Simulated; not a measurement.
**Ta: geometry relaxation**

System: Ta (Im-3m, 1 atom in the cell).
Method: DFT, PBE, PAW with the program's default frozen-core files, scalar-relativistic, no spin polarisation.

The structure was built on a prototype by a generator; it need not be a known phase. It belongs to a series of runs on one base structure; here: bulk cell relaxed. Figures and captions count atoms from 1; the log counts them from 0 in places.

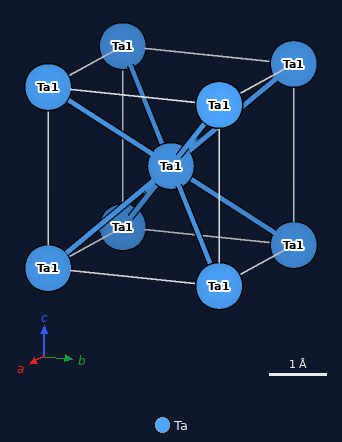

Fig. 1: The starting structure (ball-and-stick view of the cell 2 times as large as that of the calculation, set on its symmetry axes, seen slightly off an axis; atoms are numbered from 1 in the order of the input). Near neighbours in the crystal (not all of them lie inside the picture): Ta has 8 Ta at 2.88 Å.

### The input
```yaml
crystal:
  lattice:
    - [-1.6607199181, 1.6607199181, 1.6607199181]
    - [1.6607199181, -1.6607199181, 1.6607199181]
    - [1.6607199181, 1.6607199181, -1.6607199181]
  atoms:
    - { symbol: Ta, position: [0.0, 0.0, 0.0] }
kpoints:
  mp_grid: { grid: [18, 18, 18] }
scf:
  occupations: { method: fermi_dirac, width: 0.08 }
hamiltonian:
  xc: pbe
  pseudopotentials: { kind: paw }
output:
  forces: true
  stress: true
relax:
  f_tol: 0.005
  max_steps: 40
  cell: {}
```

Launch command:
```bash
dft run input.yaml --threads 2 --pin off --max-ram 4096MiB --backend cpu --events-out ev --progress --plain --runs-dir out
```

### The program's output
```
Engine: dft, x86_64-unknown-linux-gnu
Pseudopotentials: kind: paw
Pseudopotential: Ta, paw, valence charge 13, recommended cutoff 420 eV (normal), Ta.paw
Functional definition: PBE
  parameter kappa = 0.804
  parameter beta = 0.06672455060314922
  exchange = pbe_x(kappa = kappa, mu = beta*pi^2/3)
  correlation = pbe_c(beta = beta)
Crystal: 1 atoms, lattice volume = 18.321 Å³
Basis set: ecut = 420 eV, 369 PW (Γ), exchange–correlation on 40×40×40 points (8 copies of the dense FFT grid, shifted against one another)
Bands: 11, of which v1, the nominal top of the filled ones, is band 7 counted from 1 (6 counted from 0)
Symmetry: 48 space group operations
Space group: Im-3m (ITA 229), of the structure as read, at distance tolerance 2.6e-5 Å
k-points: 195 of 5832
Non-local potential: Ta, projectors of the file, l = 0: 3, l = 1: 2, l = 2: 2, l = 3: 1
PAW form: soft (Blöchl's): semilocal exchange-correlation on the pseudo side does not see the compensation charge
PAW one-centre angular grid: Ta, 590 points (default); XC on 64 Gauss nodes
Initial density: superposition of atomic densities (neutral atoms: chi_scale 0, normalization atom), corrected by the library's trained network
Initial wavefunctions: pseudopotential atomic-orbital guess
Functional: x = pbe(κ = 0.804, μ = 0.2195149727645171), c = pbe(β = 0.06672455060314922)
SCF iter   1: F=—  HF=-9932.264825 eV  |F-HF|=—  |Δ(HF+E_count)|=         —  Δρ=2.05e-3  dr2=1.97e-4  ethr=1.77e-3  ⟨swp⟩=5.3  Hψ=12140  notcnv=0
preconditioner: auto → none  [metal: Δε(μ)=0.019 eV  Ē_g=8.174 eV  σ=0.080 eV  W_gap=0.06  n_scr=0 (ndim 8)  ℏωp=19.4 eV  f_vac=0.000  D(μ)=1.31/eV (n_scr^D=12)]
SCF iter   2: F=—  HF=-9932.264746 eV  |F-HF|=—  |Δ(HF+E_count)|=   7.96e-5  Δρ=9.92e-4  dr2=5.00e-5  ethr=1.52e-6  ⟨swp⟩=2.2  Hψ=4724  notcnv=0
SCF iter   3: F=—  HF=-9932.264819 eV  |F-HF|=—  |Δ(HF+E_count)|=   7.35e-5  Δρ=1.47e-4  dr2=9.89e-7  ethr=3.84e-7  ⟨swp⟩=2.1  Hψ=2611  notcnv=0
SCF iter   4: F=—  HF=-9932.264819 eV  |F-HF|=—  |Δ(HF+E_count)|=   1.19e-7  Δρ=4.53e-5  dr2=1.06e-7  ethr=7.61e-9  ⟨swp⟩=2.7  Hψ=3191  notcnv=0
iter 5 did not close the SCF: its close was put off for the readings that it lacked (scf_convergence_deferred on its scf_iter line)
SCF iter   5: F=-9932.264819 eV  HF=-9932.264819 eV  |F-HF|=3.65e-9  |Δ(HF+E_count)|=   3.54e-8  Δρ=1.24e-5  dr2=7.68e-9  ethr=8.17e-10  ⟨swp⟩=1.0  Hψ=2132  notcnv=0
SCF iter   6: F=-9932.264819 eV  HF=-9932.264819 eV  |F-HF|=1.64e-11  |Δ(HF+E_count)|=   2.77e-9  Δρ=4.51e-7  dr2=2.01e-11  ethr=5.91e-11  ⟨swp⟩=2.5  Hψ=6687  notcnv=0
SCF 1 converged in 6 iterations: F = -9932.264819 eV  dr2 = 2.01e-11
  greatest PAW one-centre occupation: 0.999 electrons in one spin orbital (limit 2), on the Ta atom at site 0 (counted from 0), in its partial waves of l = 0
relax step   1: F+E_penalty+E_count = -9932.26481931 eV  Δ(F+E_penalty+E_count) = +0.000e0 eV  max|allowed force component| = 0.000e0 eV/Å  Δτ_max = 0.0000 Å  P = -0.332 GPa  Ω = 18.321 Å³  (6 SCF iters, dr2 threshold 1.00e-7 eV, accepted)
Crystal: 1 atoms, lattice volume = 18.201 Å³
Initial density: handed on by an earlier stage of this run
Initial wavefunctions: those handed on with the density
iter 1 solved again at ethr=8.42e-8 eV; its pass at ethr=3.10e-3 eV (dr2=1.09e-5 eV) is discarded
SCF iter   1: F=—  HF=-9932.264628 eV  |F-HF|=—  |Δ(HF+E_count)|=         —  Δρ=1.94e-4  dr2=4.83e-6  ethr=8.42e-8  ⟨swp⟩=2.6  Hψ=14741  notcnv=0
preconditioner: auto → none  [metal: Δε(μ)=0.028 eV  Ē_g=8.226 eV  σ=0.080 eV  W_gap=0.09  n_scr=0 (ndim 8)  ℏωp=19.5 eV  f_vac=0.000  D(μ)=1.30/eV (n_scr^D=12)]
SCF iter   2: F=—  HF=-9932.264631 eV  |F-HF|=—  |Δ(HF+E_count)|=   3.52e-6  Δρ=7.29e-5  dr2=3.27e-7  ethr=3.72e-8  ⟨swp⟩=2.4  Hψ=2933  notcnv=0
SCF iter   3: F=-9932.264632 eV  HF=-9932.264632 eV  |F-HF|=5.02e-8  |Δ(HF+E_count)|=   6.92e-7  Δρ=1.67e-5  dr2=1.18e-8  ethr=7.69e-10  ⟨swp⟩=4.3  Hψ=6155  notcnv=0
SCF 2 converged in 3 iterations: F = -9932.264632 eV  dr2 = 1.18e-8
relax step   2: F+E_penalty+E_count = -9932.26463200 eV  Δ(F+E_penalty+E_count) = +1.873e-4 eV  max|allowed force component| = 0.000e0 eV/Å  Δτ_max = 0.0000 Å  P = +0.949 GPa  Ω = 18.201 Å³  energy of the carried Pulay correction = +4.114e-5 eV  (3 SCF iters, dr2 threshold 1.00e-7 eV, rejected (line search))
Crystal: 1 atoms, lattice volume = 18.290 Å³
iter 1 solved again at ethr=4.48e-8 eV; its pass at ethr=3.10e-3 eV (dr2=5.83e-6 eV) is discarded
SCF iter   1: F=—  HF=-9932.264859 eV  |F-HF|=—  |Δ(HF+E_count)|=         —  Δρ=1.32e-4  dr2=2.48e-6  ethr=4.48e-8  ⟨swp⟩=2.7  Hψ=14773  notcnv=0
preconditioner: auto → none  [metal: Δε(μ)=0.018 eV  Ē_g=8.191 eV  σ=0.080 eV  W_gap=0.06  n_scr=0 (ndim 8)  ℏωp=19.4 eV  f_vac=0.000  D(μ)=1.31/eV (n_scr^D=12)]
SCF iter   2: F=—  HF=-9932.264863 eV  |F-HF|=—  |Δ(HF+E_count)|=   4.36e-6  Δρ=4.59e-5  dr2=1.44e-7  ethr=1.91e-8  ⟨swp⟩=2.5  Hψ=2992  notcnv=0
SCF iter   3: F=—  HF=-9932.264862 eV  |F-HF|=—  |Δ(HF+E_count)|=   5.40e-7  Δρ=1.12e-5  dr2=5.17e-9  ethr=1.11e-9  ⟨swp⟩=2.0  Hψ=2602  notcnv=0
SCF iter   4: F=—  HF=-9932.264863 eV  |F-HF|=—  |Δ(HF+E_count)|=   2.36e-8  Δρ=4.04e-7  dr2=2.61e-11  ethr=3.98e-11  ⟨swp⟩=2.7  Hψ=3384  notcnv=0
SCF iter   5: F=-9932.264863 eV  HF=-9932.264863 eV  |F-HF|=1.82e-12  |Δ(HF+E_count)|=  7.28e-12  Δρ=4.89e-8  dr2=1.52e-13  ethr=1.00e-12  ⟨swp⟩=5.3  Hψ=7389  notcnv=0
SCF 3 converged in 5 iterations: F = -9932.264863 eV  dr2 = 1.52e-13
relax step   3: F+E_penalty+E_count = -9932.26486252 eV  Δ(F+E_penalty+E_count) = -4.320e-5 eV  max|allowed force component| = 0.000e0 eV/Å  Δτ_max = 0.0000 Å  P = -0.002 GPa  Ω = 18.290 Å³  energy of the carried Pulay correction = +1.067e-5 eV  (5 SCF iters, accepted)
Initial wavefunctions: pseudopotential atomic-orbital guess (no wavefunctions were taken with the density)
iter 1 solved again at ethr=5.22e-8 eV; its pass at ethr=3.10e-3 eV (dr2=6.78e-6 eV) is discarded
SCF iter   1: F=—  HF=-9932.264848 eV  |F-HF|=—  |Δ(HF+E_count)|=         —  Δρ=3.44e-6  dr2=2.41e-10  ethr=5.22e-8  ⟨swp⟩=3.1  Hψ=17940  notcnv=0
eigensolver tolerance schedule: the retry pair's looser diagonalisation over-reported the residual by 28121.67 of it (diagonalisation noise at 0.90 of the residual, at the tolerance the schedule requests for it); recorded, not acted on — ethr = c·dr2/N_el stays at c = 1.0e-1
preconditioner: auto → none  [metal: Δε(μ)=0.017 eV  Ē_g=8.190 eV  σ=0.080 eV  W_gap=0.05  n_scr=0 (ndim 8)  ℏωp=19.4 eV  f_vac=0.000  D(μ)=1.31/eV (n_scr^D=12)]
SCF iter   2: F=—  HF=-9932.264850 eV  |F-HF|=—  |Δ(HF+E_count)|=   2.64e-6  Δρ=1.69e-6  dr2=5.31e-11  ethr=1.86e-12  ⟨swp⟩=3.0  Hψ=3955  notcnv=0
SCF iter   3: F=-9932.264850 eV  HF=-9932.264850 eV  |F-HF|=0.00e0  |Δ(HF+E_count)|=  6.37e-11  Δρ=1.01e-7  dr2=8.77e-13  ethr=1.00e-12  ⟨swp⟩=3.9  Hψ=8449  notcnv=0
SCF 4 converged in 3 iterations: F = -9932.264850 eV  dr2 = 8.77e-13
relax step   4: F+E_penalty+E_count = -9932.26485038 eV  Δ(F+E_penalty+E_count) = +1.213e-5 eV  max|allowed force component| = 0.000e0 eV/Å  Δτ_max = 0.0000 Å  P = -0.003 GPa  Ω = 18.290 Å³  stress off target by 3.11e-3 GPa  SCF on the basis re-selected at this cell (its energy is not comparable with the rows above)  (3 SCF iters)
```

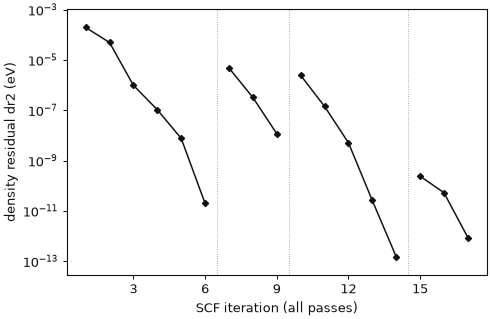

Fig. 2: Convergence of the self-consistent field: density residual dr2 against the SCF iteration. The dotted lines part the SCF passes of the relaxation: geometry steps, rejected trials and re-solves on a re-selected basis. The passes take 6, 3, 5 and 3 iterations.

```
basis re-selected at this cell: Δ(F+E_penalty+E_count) = +1.213e-5 eV, ΔP = -0.001 GPa vs the last step (what re-selecting the basis moved, of the pressure what is left beyond the Pulay correction that the steps carried, after the strain that the cell walked since its last selection, with what the two solves' SCF thresholds leave and, on support functions, any second-order correction that the steps lacked; it is no measure of the basis error at this ecutwfc). This SCF's stress stands 3.11e-3 GPa from its target on what of the cell is left free (relax.cell.stress_tol is 5.00e-2 GPa) and its largest allowed force component is 0.00e0 eV/Å (relax.f_tol is 5.00e-3 eV/Å): within both
SCF converged after 3 iterations
Free energy (F): -9932.264850 eV
Harris-Foulkes:  -9932.264850 eV  (|F-HF|=0.00e0)
Internal energy: -9932.236909 eV  (E = F + TS)
E sigma→0 (E₀):  -9932.250880 eV
Entropy (-TS):   -0.027941 eV (-27.941 meV/atom)
Fermi energy:    18.330624 eV
--- Per-component energies (eV) ---
  E_band       = -107.631896
  E_kinetic    = 365.625148
  E_local      = -556.257260  (includes V_loc(G=0)·N_el)
  E_nonlocal   = 14.732226
  E_hartree    = 192.549125
  E_xc         = -218.341106
  E_vxc        = -203.890815  (∫ρ·V_xc dr)
  E_paw        = -8396.598120  (= ΣΔE_a)
  E_vpaw       = -112.939559  (= ΣTr[D̂ρ^β])
  E_aug_tail   = 0.000133  (compensation charges beyond the density's cutoff)
  E_ewald      = -1333.947056
  E_smearing   = -0.027941  (= −TS)
  E_closure    = 0.000000  (closes the sum)
  Σ components = -9932.264850   (vs F -9932.264850, Δ=0.00e0)
--- Forces (eV/Å), atoms counted from 1 ---
  atom   1  Ta     0.00000000    -0.00000000    -0.00000000
  max |Σ_I F_I| component: 1.40e-31 eV/Å
--- Stress (GPa, compression-positive) ---
       -0.003107       0.000000      -0.000000
       -0.000000      -0.003107       0.000000
       -0.000000       0.000000      -0.003107
  P = ⅓ Tr σ = -0.0031 GPa (-0.031 kbar)
--- Relaxed structure (3 steps of the walk, 2 accepted, 1 SCFs on fresh bases) ---
  F+E_penalty+E_count = -9932.26485038 eV   max|allowed force component| = 0.000e0 eV/Å   (the final SCF, on the basis selected at the relaxed cell)
  cell:  # Å, volume = 18.2898 Å³
    - [-1.6597773583516515, 1.6597773583516515, 1.6597773583516515]
    - [1.6597773583516515, -1.6597773583516515, 1.6597773583516515]
    - [1.6597773583516515, 1.6597773583516515, -1.6597773583516515]
  atoms:
    - { symbol: Ta, position: [0.0, 0.0, 0.0] }
```

### Trajectory as extended XYZ (Å, eV, eV/Å), 4 frames, from step=1 to step=4
```
1
Lattice="-1.6607 1.6607 1.6607 1.6607 -1.6607 1.6607 1.6607 1.6607 -1.6607" Properties=species:S:1:pos:R:3:forces:R:3 step=1 energy=-9932.26482 pressure_GPa=-0.33
Ta    0.0000    0.0000    0.0000    0.0000   0.0000   0.0000
1
Lattice="-1.6571 1.6571 1.6571 1.6571 -1.6571 1.6571 1.6571 1.6571 -1.6571" Properties=species:S:1:pos:R:3:forces:R:3 step=2 energy=-9932.26463 pressure_GPa=0.95 accepted=F
Ta    0.0000    0.0000    0.0000    0.0000   0.0000   0.0000
1
Lattice="-1.6598 1.6598 1.6598 1.6598 -1.6598 1.6598 1.6598 1.6598 -1.6598" Properties=species:S:1:pos:R:3:forces:R:3 step=3 energy=-9932.26486 pressure_GPa=-0.00
Ta    0.0000    0.0000    0.0000    0.0000   0.0000   0.0000
1
Lattice="-1.6598 1.6598 1.6598 1.6598 -1.6598 1.6598 1.6598 1.6598 -1.6598" Properties=species:S:1:pos:R:3:forces:R:3 step=4 energy=-9932.26485 pressure_GPa=-0.00
Ta    0.0000    0.0000    0.0000    0.0000   0.0000   0.0000
```

### Summary

```json
{"quantity": "outcome", "value": "converged"}
{"quantity": "space group (tolerance 0.01 Å)", "value": "Im-3m (229)"}
{"quantity": "electrons treated", "value": "13"}
{"quantity": "free energy", "value": "−9932.2649 eV"}
{"quantity": "Fermi energy", "value": "18.331 eV"}
{"quantity": "pressure", "value": "0.00 GPa"}
{"quantity": "final volume", "value": "18.29 Å³"}
{"quantity": "largest force (length of the vector) at the end", "value": "under 0.001 eV/Å"}
{"quantity": "final cell", "value": "a = 2.875 Å, b = 2.875 Å, c = 2.875 Å, α = 109.47°, β = 109.47°, γ = 109.47°"}
{"quantity": "hardware", "value": "2 threads of Intel Xeon (Granite Rapids), 64 GiB of memory available, shared host"}
{"quantity": "wall time", "value": "2.3 s (CPU time 4 s)"}
{"quantity": "peak memory", "value": "0.39 GiB"}
```

### Notes

Spin–orbit coupling is left out, which matters for Ta.
